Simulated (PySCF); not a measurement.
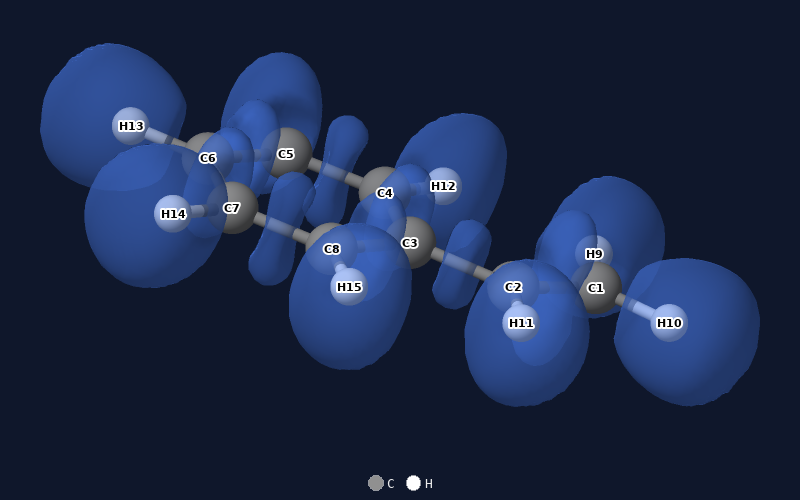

*C$_{8}$H$_{7}$ (doublet). Isosurface of the electron localisation function at 0.8 (blue), seen at an oblique angle. Core shells and regions of very low density are left out.*

Geometry: GFN2-xTB.

The calculation used UKS B3LYP, pcH-1 on C H, non-relativistic, mean-field spin-orbit, GIAO (PySCF).

```yaml
atoms:
  - { symbol: C, position_ang: [2.7137, -0.4547, 0.0865] }
  - { symbol: C, position_ang: [1.6907, 0.2232, -0.4193] }
  - { symbol: C, position_ang: [0.2814, 0.0577, -0.0897] }
  - { symbol: C, position_ang: [-0.1699, -0.8889, 0.8477] }
  - { symbol: C, position_ang: [-1.5043, -0.9678, 1.0872] }
  - { symbol: C, position_ang: [-2.4622, -0.1996, 0.4910] }
  - { symbol: C, position_ang: [-2.0214, 0.7405, -0.4390] }
  - { symbol: C, position_ang: [-0.6738, 0.8587, -0.7174] }
  - { symbol: H, position_ang: [2.5961, -1.2290, 0.8250] }
  - { symbol: H, position_ang: [3.7244, -0.2564, -0.2263] }
  - { symbol: H, position_ang: [1.8875, 0.9902, -1.1594] }
  - { symbol: H, position_ang: [0.5347, -1.5287, 1.3557] }
  - { symbol: H, position_ang: [-3.5124, -0.3026, 0.7174] }
  - { symbol: H, position_ang: [-2.7410, 1.3740, -0.9382] }
  - { symbol: H, position_ang: [-0.3481, 1.5913, -1.4432] }
```

**Identify the bonds, lone pairs and shells in this picture.**

The ELF exceeds this value in eight regions between bonded C–C atoms (shared pairs), seven regions around hydrogen nuclei and one lobe on C, pointing away from the bonds (non-bonding electrons).

Values along some short contacts:
C–C (1.33 Å): the ELF peaks at about 0.95 between the atoms (a multiple bond). C–H (1.08 Å): the ELF climbs to about 1 towards the hydrogen, as it does in any bond to H (an ordinary covalent bond to hydrogen).

The PySCF run behind this (15 atoms in its input) took 45 s of wall time on one thread of Intel Xeon 6975P-C, with a peak memory of 0.97 GiB. The host was shared, so the time is rough.
